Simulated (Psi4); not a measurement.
Single-point calculation of BNH₄ (charge −1)

- system: BNH₄, charge −1, multiplicity 2
- method: wB97X-D/def2-TZVP, UKS (Psi4 1.11)

The geometry comes from this level: GFN2-xTB.

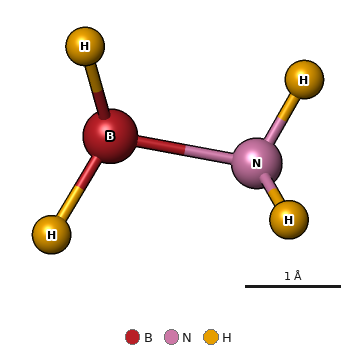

Fig. 1: The structure as given in the input (ball-and-stick view, seen at a tilt).

## Input file (run.py)
```python
import psi4

psi4.set_memory(1600000000)
psi4.set_num_threads(1)
psi4.set_output_file('psi4.out', False)

molecule = psi4.geometry("""
-1 2
B     -0.77327593    -1.29327187     0.34247507
N     -0.33090994     1.64194524     0.18617582
H      1.17208373    -2.50023994     1.08451382
H     -1.52635069    -2.13905659    -1.72976081
H      0.55977467     2.14296832    -1.46714557
H      0.89867816     2.14765484     1.58372277
units au
symmetry c1
""")

psi4.set_options({
    'basis': 'def2-TZVP',
    'reference': 'uks',
    'puream': True,
    'scf_type': 'pk',
    'dft_radial_points': 15,
    'dft_spherical_points': 26,
    'maxiter': 150,
})

e = psi4.energy("WB97X-D")
print('E =', round(e, 9))
```

Run on 1 thread of Intel Xeon @ 2.50GHz (Skylake/Cascade Lake), 16 GiB of memory available, shared host.

Launch command:
```bash
python run.py
```

## The program's output
```
Psi4 1.11 release

   => Loading Basis Set <=

    Name: DEF2-TZVP
    Role: ORBITAL
    Keyword: BASIS

   => WB97X-D: Empirical Dispersion <=

    Chai and Head-Gordon Dispersion Correction

        s6 =       1.000000

         ---------------------------------------------------------
                                   SCF
                              UKS Reference
                        1 Threads,   1525 MiB Core
         ---------------------------------------------------------

  ==> Geometry <==

    Molecular point group: c1
    Full point group: C1

    Geometry (in Bohr), charge = -1, multiplicity = 2:

       Center              X                  Y                   Z               Mass
    ------------   -----------------  -----------------  -----------------  -----------------
         B           -0.358928944031    -1.582589689672     0.141238867738    11.009305360000
         N            0.083437045969     1.352627420328    -0.015060382262    14.003074004430
         H            1.586430715969    -2.789557759672     0.883277617738     1.007825032230
         H           -1.112003704031    -2.428374409672    -1.930997012262     1.007825032230
         H            0.974121655969     1.853650500328    -1.668381772262     1.007825032230
         H            1.313025145969     1.858337020328     1.382486567738     1.007825032230

  Running in c1 symmetry.

  Rotational constants: A =      3.78790  B =      0.75427  C =      0.69097 [cm^-1]
  Rotational constants: A = 113558.51681  B =  22612.41233  C =  20714.89684 [MHz]
  Nuclear repulsion =   30.167217754123133

  Charge       = -1
  Multiplicity = 2
  Electrons    = 17
  Nalpha       = 9
  Nbeta        = 8

  ==> Algorithm <==

  SCF Algorithm Type is PK.
  DIIS enabled.
  MOM disabled.
  Fractional occupation disabled.
  Guess Type is SAD.
  Energy threshold   = 1.00e-06
  Density threshold  = 1.00e-06
  Integral threshold = 1.00e-12

  ==> Primary Basis <==

  Basis Set: DEF2-TZVP
    Blend: DEF2-TZVP
    Number of shells: 38
    Number of basis functions: 86
    Number of Cartesian functions: 96
    Spherical Harmonics?: true
    Max angular momentum: 3

  ==> DFT Potential <==

   => LibXC <=

    Version 7.1.2

   => Composite Functional: WB97X-D <=

    wB97X-D Hyb-GGA Exchange-Correlation Functional

    Deriv               =              1
    GGA                 =           TRUE
    Meta                =          FALSE

    Exchange Hybrid     =           TRUE
    MP2 Hybrid          =          FALSE

   => Exchange-Correlation Functionals <=

    1.0000   wB97X-D range-separated functional

   => Exact (HF) Exchange <=

    0.7780            HF,LR [omega = 0.2000]
    0.2220               HF

   => LibXC Density Thresholds  <==

    XC_HYB_GGA_XC_WB97X_D:  1.00E-14

   => Molecular Quadrature <=

    Radial Scheme          =       TREUTLER
    Pruning Scheme         =           NONE
    Nuclear Scheme         =       TREUTLER

    Blocking Scheme        =         OCTREE
    BS radius alpha        =              1
    Pruning alpha          =              1
    Radial Points          =             15
    Spherical Points       =             26
    Total Points           =           2322
    Total Blocks           =             29
    Max Points             =            170
    Max Functions          =             86
    Weights Tolerance      =       1.00E-15

  ==> Integral Setup <==

  Using in-core PK algorithm.
   Calculation information:
      Number of atoms:                   6
      Number of AO shells:              38
      Number of primitives:             64
      Number of atomic orbitals:        96
      Number of basis functions:        86

      Integral cutoff                 1.00e-12
      Number of threads:                 1

  Performing in-core PK
  Using 20998233 doubles for integral storage.
  We computed 273144 shell quartets total.
  Whereas there are 274911 unique shell quartets.

  Computing range-separated integrals for PK
  We computed 273144 wK shell quartets total.
  Whereas there are 274911 wK unique shell quartets.

  ==> DiskJK: Disk-Based J/K Matrices <==

    J tasked:                  Yes
    K tasked:                  Yes
    wK tasked:                 Yes
    Omega:               2.000E-01
    Memory [MiB]:             1138
    Schwarz Cutoff:          1E-12

  Cached 100.0% of DFT collocation blocks in 0.006 [GiB].

  Minimum eigenvalue in the overlap matrix is 1.3406298232E-03.
  Reciprocal condition number of the overlap matrix is 1.9525029792E-04.
    Using symmetric orthogonalization.

  ==> Pre-Iterations <==

  SCF Guess: Superposition of Atomic Densities via on-the-fly atomic UHF (no occupation information).

   -------------------------
    Irrep   Nso     Nmo
   -------------------------
     A         86      86
   -------------------------
    Total      86      86
   -------------------------

  ==> Iterations <==

                        Total Energy        Delta E     RMS |[F,P]|

   @UKS iter SAD:   -81.14166730883784   -8.11417e+01   0.00000e+00
   @UKS iter   1:   -81.67555832929285   -5.33891e-01   8.75950e-03 DIIS/ADIIS
   @UKS iter   2:   -81.68166143650393   -6.10311e-03   9.18290e-03 DIIS/ADIIS
   @UKS iter   3:   -81.96160004974369   -2.79939e-01   8.28420e-04 DIIS/ADIIS
   @UKS iter   4:   -81.96415648449012   -2.55643e-03   2.25804e-04 DIIS/ADIIS
   @UKS iter   5:   -81.96448060589017   -3.24121e-04   5.99769e-05 DIIS
   @UKS iter   6:   -81.96452509265588   -4.44868e-05   1.61169e-05 DIIS
   @UKS iter   7:   -81.96453210219879   -7.00954e-06   6.21069e-06 DIIS
   @UKS iter   8:   -81.96453354124333   -1.43904e-06   2.23827e-06 DIIS
   @UKS iter   9:   -81.96453375747507   -2.16232e-07   9.62520e-07 DIIS
  Energy and wave function converged.

  ==> Post-Iterations <==

   Electrons on quadrature grid:
      Nalpha   =    8.9948977970 ; deviation = -5.102e-03
      Nbeta    =    7.9929366100 ; deviation = -7.063e-03
      Ntotal   =   16.9878344070 ; deviation = -1.217e-02

   @Spin Contamination Metric:   3.409172722E-03
   @S^2 Expected:                7.500000000E-01
   @S^2 Observed:                7.534091727E-01
   @S   Expected:                5.000000000E-01
   @S   Observed:                5.000000000E-01

    Orbital Energies [Eh]
    ---------------------

    Alpha Occupied:

       1A    -14.195003     2A     -6.597421     3A     -0.707967
       4A     -0.346847     5A     -0.334294     6A     -0.226458
       7A     -0.165307     8A     -0.116074     9A      0.017966

    Alpha Virtual:

      10A      0.280245    11A      0.323844    12A      0.337578
      13A      0.364097    14A      0.384194    15A      0.414226
      16A      0.441233    17A      0.445528    18A      0.564316
      19A      0.614626    20A      0.623420    21A      0.667689
      22A      0.708351    23A      0.750096    24A      0.758290
      25A      0.777077    26A      0.786652    27A      0.815616
      28A      0.864452    29A      0.900990    30A      1.034682
      31A      1.047611    32A      1.081919    33A      1.217314
      34A      1.248596    35A      1.378683    36A      1.457942
      37A      1.499308    38A      1.562348    39A      1.595369
      40A      1.736945    41A      1.765997    42A      1.892137
      43A      1.956643    44A      1.991517    45A      2.033231
      46A      2.065271    47A      2.072585    48A      2.138625
      49A      2.158795    50A      2.235591    51A      2.239311
      52A      2.272196    53A      2.320628    54A      2.340754
      55A      2.369881    56A      2.422435    57A      2.527324
      58A      2.623571    59A      2.681724    60A      2.738677
      61A      2.819000    62A      2.841961    63A      2.880607
      64A      2.907274    65A      3.002951    66A      3.132737
      67A      3.234290    68A      3.299613    69A      3.326898
      70A      3.373411    71A      3.579136    72A      3.750080
      73A      4.529292    74A      4.608062    75A      4.638715
      76A      4.863550    77A      4.903704    78A      5.040175
      79A      5.141675    80A      5.225141    81A      5.286899
      82A      5.373771    83A      5.707022    84A      5.922891
      85A     14.666833    86A     31.973094

    Beta Occupied:

       1A    -14.193933     2A     -6.592532     3A     -0.704654
       4A     -0.332544     5A     -0.325529     6A     -0.216621
       7A     -0.156205     8A     -0.105140

    Beta Virtual:

       9A      0.245974    10A      0.279565    11A      0.319801
      12A      0.338477    13A      0.366005    14A      0.381886
      15A      0.441833    16A      0.451475    17A      0.462057
      18A      0.572802    19A      0.620939    20A      0.630548
      21A      0.672917    22A      0.712749    23A      0.756002
      24A      0.769138    25A      0.784152    26A      0.795220
      27A      0.824656    28A      0.868384    29A      0.902611
      30A      1.039243    31A      1.056836    32A      1.095107
      33A      1.234890    34A      1.298861    35A      1.384811
      36A      1.461021    37A      1.505449    38A      1.565429
      39A      1.600884    40A      1.750083    41A      1.777811
      42A      1.903355    43A      1.961507    44A      1.996625
      45A      2.051361    46A      2.073912    47A      2.082640
      48A      2.168273    49A      2.193288    50A      2.248646
      51A      2.256541    52A      2.285990    53A      2.340910
      54A      2.359019    55A      2.380475    56A      2.446974
      57A      2.539071    58A      2.633315    59A      2.699067
      60A      2.750389    61A      2.823611    62A      2.849265
      63A      2.888377    64A      2.921708    65A      3.012365
      66A      3.141615    67A      3.241033    68A      3.305945
      69A      3.337890    70A      3.382499    71A      3.584971
      72A      3.755081    73A      4.533196    74A      4.610486
      75A      4.645022    76A      4.868986    77A      4.906601
      78A      5.044683    79A      5.145813    80A      5.229651
      81A      5.289365    82A      5.375961    83A      5.709532
      84A      5.924413    85A     14.669752    86A     31.973959

    Final Occupation by Irrep:
              A
    DOCC [     8 ]
    SOCC [     1 ]
    NA   [     9 ]
    NB   [     8 ]

  @UKS Final Energy:   -81.96453375747507

   => Energetics <=

    Nuclear Repulsion Energy =             30.1672177541231328
    One-Electron Energy =                -173.2473496551277208
    Two-Electron Energy =                  69.6052070693978919
    DFT Exchange-Correlation Energy =      -8.4885988500651450
    Empirical Dispersion Energy =          -0.0010100758032222
    VV10 Nonlocal Energy =                  0.0000000000000000
    Total Energy =                        -81.9645337574750670

  UHF NO Occupations:
  HONO-2 :    7  A 1.9996329
  HONO-1 :    8  A 1.9990977
  HONO-0 :    9  A 1.0000000
  LUNO+0 :   10  A 0.0009023
  LUNO+1 :   11  A 0.0003671
  LUNO+2 :   12  A 0.0002398
  LUNO+3 :   13  A 0.0001824

Computation Completed

Properties will be evaluated at   0.000000,   0.000000,   0.000000 [a0]

Properties computed using the SCF density matrix

 Multipole Moments:

 ------------------------------------------------------------------------------------
     Multipole            Electronic (a.u.)      Nuclear  (a.u.)        Total (a.u.)
 ------------------------------------------------------------------------------------

 L = 1.  Multiply by 2.5417464519 to convert [e a0] to [Debye]
 Dipole X            :         -0.6671723            1.5509884            0.8838161
 Dipole Y            :          1.3969008            0.0494988            1.4463997
 Dipole Z            :          0.4087830           -0.7328429           -0.3240599
 Magnitude           :                                                    1.7257514

 ------------------------------------------------------------------------------------

	total time  =          4 seconds =       0.07 minutes
```

## Standard output
```
E = -81.964533757
```

## Summary

```csv
quantity,value
outcome,converged
total energy,−81.964534 hartree
dispersion energy,−0.001010 hartree
basis functions,86
⟨S²⟩,0.753
wall time,5.1 s
peak memory,0.36 GiB
```

## Remarks

These settings are looser than, or depart from, a standard set-up, so the numbers are not reference values for this system. The record of the run, not the program, notes: unbound anion.
